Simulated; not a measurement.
# Phonon dispersion of AgBr

AgBr in the hexagonal space group P6₃/mmc, a = 4.713 Å and c = 6.201 Å. The phonons were computed with PBE from force constants that density-functional perturbation theory gave on 3 × 3 × 2 wavevectors (a plane-wave cutoff of 420 eV and 9 × 9 × 6 k-points), at the computed lattice constants.

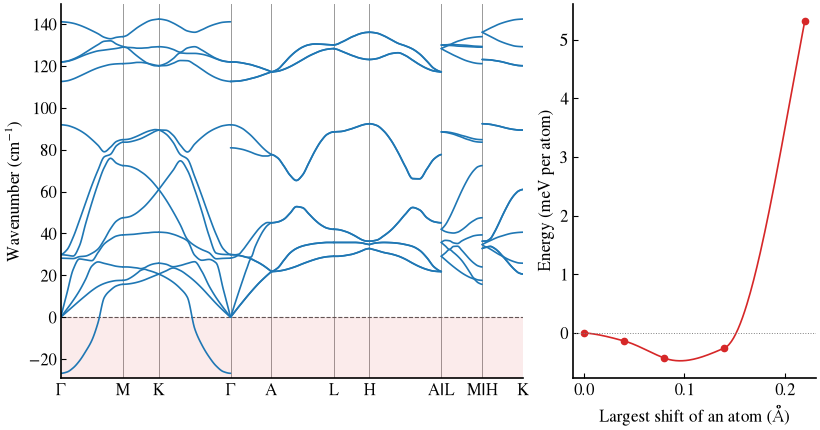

Imaginary frequencies are drawn below zero, as usual. One branch dips below zero; the softest mode has 26.8i cm⁻¹, at Γ. A static lattice of this kind isn't a minimum of the energy with PBE: displacing the atoms along the softest mode lowers it. The right-hand panel shows the energy as the atoms are moved along this pattern in the fixed cell: it falls to −0.43 meV per atom at a shift of about 0.08 Å and then rises again, one side of a double well. So small an imaginary frequency can change sign with the volume or the settings.

This is a hypothetical crystal: its structure was drawn up for calculations, not measured. Its layers are held together partly by dispersion forces, which PBE leaves out, so spacings and soft modes between them are uncertain.

Measured cost: 4.4 min on 4 threads of Arm Neoverse V2, shared host (DFPT phonons, PBE, AgBr, 4 atoms, k-mesh 9×9×6, cutoff 420 eV, q-mesh 3×3×2).
